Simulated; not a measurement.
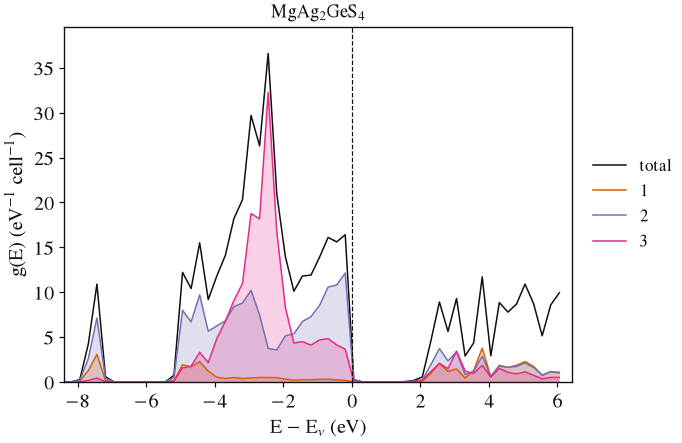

Density of states. Energies are counted from the top of the valence band. The partial curves are projected on Löwdin-orthogonalised atomic shells; they sum to less than the total at higher energies, where shells without a projector contribute.

Calculation on MgAg₂GeS₄, space group Pc, 16 atoms in the cell, a structure borrowed from another compound; a = 8.29 Å, b = 6.52 Å, c = 6.40 Å, α = 90.00°, β = 89.75°, γ = 90.00°.

Computed with an electronic-structure code: DFT with PBEsol, PAW plane waves, no spin polarisation, 3×4×4 k mesh, 420 eV cutoff, Gaussian smearing of 0.21 eV.

Q: Assign each number in the legend. The candidates: Ag, Ge, S.

A: 1 is Ge; 2 is S; 3 is Ag.

Q: Is there a gap at the Fermi level, and how wide?

A: There is a gap; over the k points computed it is 1.39 eV.

The structure was built from a prototype or by substitution, so it need not be a known phase. The atoms aren't at rest in this cell (largest force 5.3 eV/Å), so the relaxed material can differ. The cell is at 6 GPa in this functional.

The run behind this (16 atoms in its input) took 67 s of wall time on one thread (processor not recorded). The program was a development build.
